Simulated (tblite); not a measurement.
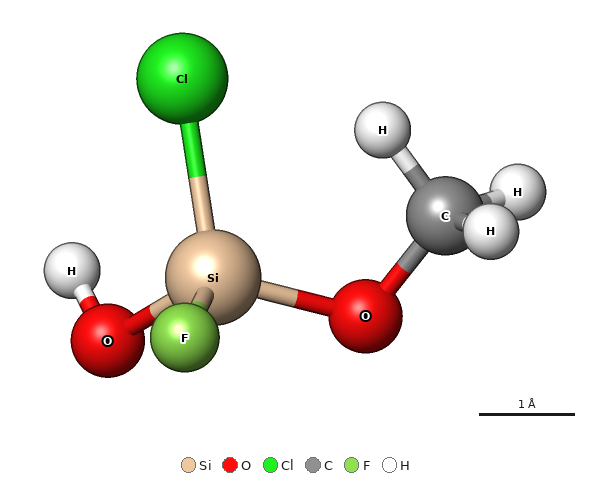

The structure as given in the input (ball-and-stick view, seen at a tilt). Bond lengths as drawn: Cl–Si 2.12 Å, C–H 1.09 to 1.12 Å, C–O 1.41 Å, F–Si 1.69 Å, H–O 1.00 Å and O–Si 1.71 Å.

Geometry relaxation of CH₄ClFO₂Si (part 1 of 2)

The run: geometry relaxation of CH₄ClFO₂Si. Method and program: GFN2-xTB geometry optimisation, gas phase (tblite 0.8.0).

## Input file
```
{"job": {"kind": "relax", "xc": "GFN2-xTB", "basis": "xTB"}, "charge": 0, "multiplicity": 1}
Si     0.880317     0.403165     0.052233
O      2.390273    -0.091973    -0.572766
Cl     0.573246    -0.774416     1.787170
O     -0.356716     0.166897    -1.104223
C     -1.546556    -0.137825    -0.415975
F      0.931757     2.055094     0.425832
H      2.664114    -0.937855    -0.119247
H     -1.231883    -0.515348     0.592206
H     -2.125118    -0.935546    -0.876558
H     -2.194717     0.735309    -0.259033
```

The first line tells a small driver script what to run in tblite; the rest is the geometry in Å.

Launch command:
```bash
OMP_NUM_THREADS=1 python <driver script> task.json out
```

## What the program printed
```
step      E/eV     max force
  0    -638.70134    2.945
  1    -639.10381    1.991
  2    -639.32509    1.524
  3    -639.38875    0.910
  4    -639.48798    0.795
  5    -639.53862    0.995
  6    -639.59004    1.117
  7    -639.67103    0.818
  8    -639.70307    0.579
  9    -639.73492    0.487
 10    -639.75949    0.522
 11    -639.78814    0.643
 12    -639.81164    0.569
 13    -639.82634    0.294
 14    -639.83271    0.233
 15    -639.83776    0.275
 16    -639.84388    0.259
 17    -639.84771    0.163
 18    -639.84966    0.126
 19    -639.85129    0.144
 20    -639.85387    0.237
 21    -639.85772    0.268
 22    -639.86207    0.198
 23    -639.86532    0.134
 24    -639.86736    0.148
 25    -639.86948    0.211
 26    -639.87218    0.219
 27    -639.87481    0.151
 28    -639.87724    0.117
 29    -639.87989    0.163
 30    -639.88352    0.255
 31    -639.88753    0.270
 32    -639.88986    0.331
 33    -639.89216    0.300
 34    -639.89424    0.104
 35    -639.89546    0.094
 36    -639.89856    0.093
 37    -639.89937    0.105
 38    -639.90005    0.072
 39    -639.90076    0.115
 40    -639.90190    0.089
 41    -639.90279    0.147
 42    -639.90349    0.081
 43    -639.90392    0.083
 44    -639.90451    0.126
 45    -639.90518    0.102
 46    -639.90578    0.075
 47    -639.90625    0.051
 48    -639.90619    0.233
 49    -639.90688    0.057
 50    -639.90727    0.073
 51    -639.90597    0.540
 52    -639.90847    0.112
 53    -639.90892    0.066
 54    -639.90614    0.559
 55    -639.90926    0.041
 56    -639.90942    0.021
 57    -639.90955    0.120
 58    -639.90962    0.066
 59    -639.90970    0.046
 60    -639.91016    0.044
 61    -639.91070    0.129
 62    -639.91101    0.087
 63    -639.91162    0.361
 64    -639.91351    0.132
 65    -639.91526    0.071
 66    -639.88272    1.566
 67    -639.91666    0.074
 68    -639.91724    0.054
 69    -639.91824    0.139
 70    -639.91841    0.087
 71    -639.91855    0.068
 72    -639.91870    0.062
 73    -639.91883    0.062
 74    -639.91905    0.067
 75    -639.91933    0.065
 76    -639.91977    0.072
 77    -639.92050    0.079
 78    -639.92161    0.138
 79    -639.92311    0.126
 80    -639.92043    0.688
 81    -639.92582    0.073
 82    -639.92688    0.068
 83    -639.92839    0.323
 84    -639.92926    0.072
 85    -639.92983    0.062
 86    -639.93072    0.164
 87    -639.93120    0.075
 88    -639.93185    0.073
 89    -639.93278    0.036
 90    -639.93309    0.035
 91    -639.93329    0.035
 92    -639.93361    0.034
 93    -639.93381    0.038
 94    -639.93393    0.024
 95    -639.93399    0.017
 96    -639.93402    0.013
 97    -639.93404    0.012
 98    -639.93405    0.012
 99    -639.93407    0.012
100    -639.93407    0.009
101    -639.93408    0.007
```

## Trajectory as extended XYZ (Å, eV, eV/Å), 27 frames, from step=0 to step=101
```
10
Properties=species:S:1:pos:R:3:forces:R:3 step=0 energy=-638.70134
Si    0.8803    0.4032    0.0522    1.3570   0.5390  -1.6730
O     2.3903   -0.0920   -0.5728   -1.9980  -0.4980   1.8310
Cl    0.5732   -0.7744    1.7872    0.4770   0.8860  -0.8600
O    -0.3567    0.1669   -1.1042    1.8950   0.3280   2.2300
C    -1.5466   -0.1378   -0.4160   -0.7140  -0.4730   1.3570
F     0.9318    2.0551    0.4258   -0.0340  -2.2610  -0.4260
H     2.6641   -0.9379   -0.1192   -0.1450   1.3010  -0.9180
H    -1.2319   -0.5153    0.5922   -1.2950   0.1640  -0.7720
H    -2.1251   -0.9355   -0.8766    0.1830   0.1020  -0.4890
H    -2.1947    0.7353   -0.2590    0.2730  -0.0880  -0.2790
10
Properties=species:S:1:pos:R:3:forces:R:3 step=4 energy=-639.48798
Si    0.9096    0.4003    0.0393    0.5380  -0.3910  -0.1980
O     2.3400   -0.0877   -0.5300   -0.3150   0.3060  -0.0100
Cl    0.6147   -0.6939    1.7200    0.1600   0.1710   0.2380
O    -0.3224    0.1622   -0.9723    0.3140  -0.0540   0.1200
C    -1.5641   -0.1480   -0.3874   -0.3980  -0.2120   0.4940
F     0.9452    1.9501    0.4048    0.1890   0.1510   0.0340
H     2.6757   -0.9021   -0.1584    0.2000  -0.0220  -0.1830
H    -1.3344   -0.5325    0.6073   -0.7850  -0.1180   0.0470
H    -2.0989   -0.9226   -0.9296    0.1350   0.0900  -0.3800
H    -2.1807    0.7417   -0.2840   -0.0380   0.0790  -0.1630
10
Properties=species:S:1:pos:R:3:forces:R:3 step=8 energy=-639.70307
Si    0.9585    0.3655    0.0576   -0.3180   0.3210   0.3620
O     2.3658   -0.0574   -0.5614    0.2590  -0.2180  -0.1570
Cl    0.6786   -0.6178    1.7747    0.0600  -0.1250   0.4850
O    -0.3284    0.1136   -0.8610   -0.0360  -0.1980   0.1930
C    -1.6230   -0.1725   -0.3448    0.1120   0.1070  -0.4390
F     1.0106    1.9295    0.3980    0.1750   0.0300  -0.0730
H     2.7365   -0.8806   -0.2356    0.1310   0.1370  -0.2680
H    -1.5776   -0.5888    0.6700   -0.0560   0.0550  -0.3300
H    -2.0505   -0.8876   -1.0496   -0.2150   0.0590   0.2040
H    -2.1858    0.7636   -0.3382   -0.1120  -0.1700   0.0230
10
Properties=species:S:1:pos:R:3:forces:R:3 step=12 energy=-639.81164
Si    0.9815    0.3641    0.1428    0.1760  -0.3540   0.1940
O     2.3624   -0.0459   -0.5965   -0.4940   0.0980   0.2650
Cl    0.7436   -0.5846    1.9215    0.1460   0.2110  -0.1450
O    -0.3127    0.0404   -0.7468    0.0800   0.0400   0.0020
C    -1.6534   -0.1764   -0.3779   -0.1210  -0.0830   0.1340
F     1.1002    1.9410    0.3795    0.0150  -0.0340  -0.0050
H     2.8178   -0.8499   -0.3520   -0.0360   0.0460  -0.1220
H    -1.7565   -0.6129    0.6208    0.2370  -0.0260  -0.0550
H    -2.0791   -0.8619   -1.1035   -0.0800  -0.0700  -0.1350
H    -2.2190    0.7536   -0.3782    0.0770   0.1720  -0.1330
10
Properties=species:S:1:pos:R:3:forces:R:3 step=16 energy=-639.84388
Si    0.9750    0.3412    0.1907   -0.2180   0.1380  -0.0280
O     2.3208   -0.0438   -0.5802    0.1660  -0.0550  -0.1090
Cl    0.7841   -0.5520    1.9653    0.0380  -0.0040   0.2260
O    -0.3108    0.0226   -0.7135   -0.0720  -0.0390  -0.0440
C    -1.6692   -0.1818   -0.3855    0.1100   0.0520  -0.0950
F     1.1234    1.9270    0.3744   -0.0760  -0.0710   0.0540
H     2.8299   -0.8310   -0.4067   -0.0760  -0.0170  -0.0600
H    -1.7676   -0.6257    0.6053   -0.0030  -0.0100   0.0350
H    -2.0926   -0.8582   -1.1310    0.0510   0.0520   0.0270
H    -2.2083    0.7692   -0.4093    0.0800  -0.0460  -0.0050
10
Properties=species:S:1:pos:R:3:forces:R:3 step=20 energy=-639.85387
Si    0.9615    0.3355    0.2067    0.2020  -0.1220   0.0200
O     2.3086   -0.0409   -0.5844   -0.1120   0.0660   0.0510
Cl    0.8106   -0.5302    2.0181    0.0140   0.1040  -0.1180
O    -0.3095    0.0067   -0.7109    0.1260  -0.0440   0.0010
C    -1.6643   -0.1821   -0.3944   -0.0570  -0.0470   0.0670
F     1.1160    1.9168    0.3864   -0.0980   0.0530   0.0660
H     2.8195   -0.8316   -0.4432   -0.0700  -0.0700  -0.0240
H    -1.7763   -0.6295    0.5974   -0.0150   0.0440  -0.0570
H    -2.0905   -0.8492   -1.1426    0.0060  -0.0250  -0.0320
H    -2.1909    0.7721   -0.4233    0.0050   0.0420   0.0270
10
Properties=species:S:1:pos:R:3:forces:R:3 step=24 energy=-639.86736
Si    0.9710    0.3182    0.2322   -0.0530   0.1320  -0.0180
O     2.2986   -0.0306   -0.5911    0.1190  -0.0140   0.0410
Cl    0.8559   -0.4640    2.0698   -0.0020  -0.0700  -0.0020
O    -0.2842   -0.0394   -0.6970   -0.0570  -0.0940   0.0990
C    -1.6521   -0.1854   -0.4048   -0.0310   0.0100  -0.0280
F     1.0630    1.9032    0.4292   -0.0100   0.0780  -0.0150
H     2.7706   -0.8539   -0.5094   -0.0380  -0.0320  -0.0460
H    -1.8063   -0.6252    0.5814    0.0480  -0.0470   0.0150
H    -2.0760   -0.8374   -1.1677   -0.0320  -0.0100  -0.0040
H    -2.1558    0.7820   -0.4328    0.0570   0.0480  -0.0420
10
Properties=species:S:1:pos:R:3:forces:R:3 step=28 energy=-639.87724
Si    0.9778    0.3332    0.2446   -0.0370  -0.0290   0.0370
O     2.3122   -0.0187   -0.5749    0.0070   0.0380   0.1100
Cl    0.8857   -0.4381    2.0924    0.0160  -0.0510  -0.0180
O    -0.2732   -0.0956   -0.6606    0.0550   0.0160  -0.0850
C    -1.6542   -0.1892   -0.4109    0.1020  -0.0220   0.0310
F     1.0265    1.9195    0.4495    0.0240  -0.0050  -0.1070
H     2.7262   -0.8787   -0.5656   -0.0900   0.0560  -0.0290
H    -1.8216   -0.6336    0.5712   -0.1090   0.0120   0.0100
H    -2.0772   -0.8314   -1.1857   -0.0140   0.0650   0.0500
H    -2.1174    0.8003   -0.4503    0.0470  -0.0780   0.0000
10
Properties=species:S:1:pos:R:3:forces:R:3 step=32 energy=-639.88986
Si    0.9709    0.3459    0.2694    0.1500  -0.1280   0.0400
O     2.3324    0.0057   -0.5102   -0.0910   0.3090   0.0760
Cl    0.9232   -0.4345    2.1132   -0.0500   0.0180   0.0270
O    -0.2470   -0.1577   -0.6430    0.0460  -0.0240  -0.0100
C    -1.6281   -0.2000   -0.4106   -0.1950  -0.0090  -0.0120
F     0.9922    1.9361    0.4287   -0.0180  -0.0230  -0.0620
H     2.6369   -0.8827   -0.6408    0.0580  -0.2140  -0.0760
H    -1.8600   -0.6388    0.5615    0.0680   0.0470   0.0360
H    -2.0851   -0.8070   -1.1884    0.0550  -0.1160  -0.1080
H    -2.0506    0.8006   -0.4701   -0.0230   0.1410   0.0910
10
Properties=species:S:1:pos:R:3:forces:R:3 step=36 energy=-639.89856
Si    0.9750    0.3307    0.2909   -0.0510   0.0400  -0.0150
O     2.3404    0.0194   -0.4871    0.0600  -0.0690  -0.0140
Cl    0.9435   -0.4134    2.1449   -0.0540  -0.0130   0.0570
O    -0.2392   -0.1910   -0.6211   -0.0310  -0.0210   0.0220
C    -1.6326   -0.2023   -0.4171    0.0750   0.0160  -0.0120
F     0.9730    1.9252    0.4175   -0.0260  -0.0180  -0.0210
H     2.5978   -0.8755   -0.6934    0.0290   0.0370  -0.0560
H    -1.8773   -0.6336    0.5553   -0.0020   0.0060  -0.0100
H    -2.0743   -0.8076   -1.2105    0.0350   0.0370   0.0420
H    -2.0216    0.8155   -0.4697   -0.0350  -0.0150   0.0080
10
Properties=species:S:1:pos:R:3:forces:R:3 step=40 energy=-639.90190
Si    0.9779    0.3216    0.3112    0.0530  -0.0430   0.0270
O     2.3494    0.0187   -0.4658   -0.0390  -0.0600   0.0370
Cl    0.9526   -0.3939    2.1829   -0.0360   0.0400  -0.0710
O    -0.2306   -0.2281   -0.5909    0.0230   0.0170  -0.0200
C    -1.6243   -0.2019   -0.4199   -0.0670  -0.0110   0.0500
F     0.9550    1.9170    0.4028   -0.0220   0.0310   0.0150
H     2.5752   -0.8606   -0.7580    0.0140   0.0350  -0.0280
H    -1.9066   -0.6305    0.5432    0.0220  -0.0160   0.0230
H    -2.0611   -0.7954   -1.2224    0.0020   0.0050  -0.0150
H    -2.0028    0.8205   -0.4735    0.0490   0.0010  -0.0190
10
Properties=species:S:1:pos:R:3:forces:R:3 step=44 energy=-639.90451
Si    0.9782    0.3150    0.3238   -0.0230   0.0380  -0.0110
O     2.3553    0.0082   -0.4364    0.0590  -0.1020  -0.0460
Cl    0.9483   -0.3755    2.1968   -0.0320   0.0100   0.0330
O    -0.2211   -0.2539   -0.5796    0.0040   0.0080  -0.0120
C    -1.6169   -0.2027   -0.4160    0.0410  -0.0130  -0.0260
F     0.9235    1.9129    0.3940    0.0110  -0.0110   0.0200
H     2.5462   -0.8485   -0.8124   -0.0090   0.0890   0.0120
H    -1.9084   -0.6299    0.5443   -0.0090   0.0020   0.0100
H    -2.0495   -0.7852   -1.2277   -0.0550  -0.0220  -0.0010
H    -1.9708    0.8273   -0.4771    0.0130   0.0000   0.0220
```

The GFN2-xTB geometry optimisation behind this (10 atoms in its input) took 2.7 s on one thread of Arm Neoverse V1. The host was shared with other jobs, which can slow a run.
